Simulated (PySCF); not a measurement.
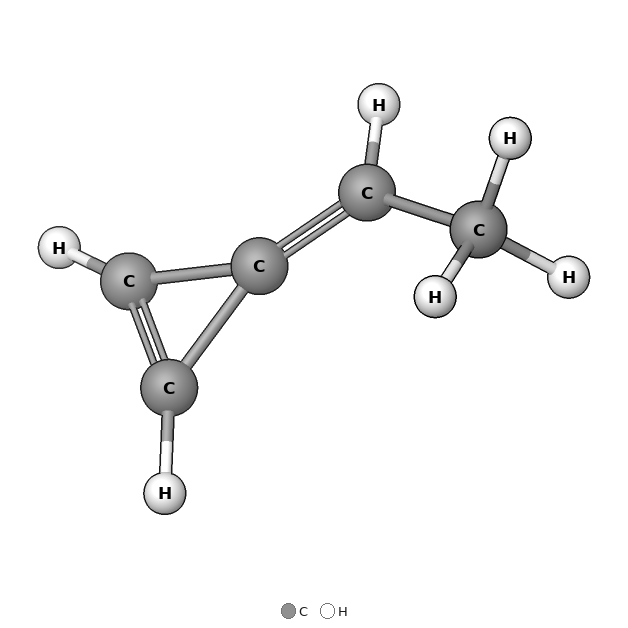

Geometry: a frame of a GFN2-xTB molecular-dynamics simulation, not a minimum. Properties computed with PBE0/def2-SVPD, gas phase (PySCF 2.14.0). Excitations: vertical, linear response.

Predict the main results.

The species is C₅H₆ (`CC=C1C=C1`).
- dipole moment: 1.62 D
- HOMO energy (Kohn–Sham orbital): −5.70 eV
- LUMO energy (Kohn–Sham orbital): −0.75 eV
- HOMO–LUMO gap: 4.95 eV
- mean static polarisability: 59.9 bohr³
- lowest vertical singlet excitation: 3.79 eV
- its oscillator strength: 0.011

Time and hardware: the TDDFT PBE0/def2-SVPD run behind this (11 atoms in its input) took 14 s (wall time) on one thread of Arm Neoverse N1, with a peak memory of 0.62 GiB. The host was shared with other jobs.
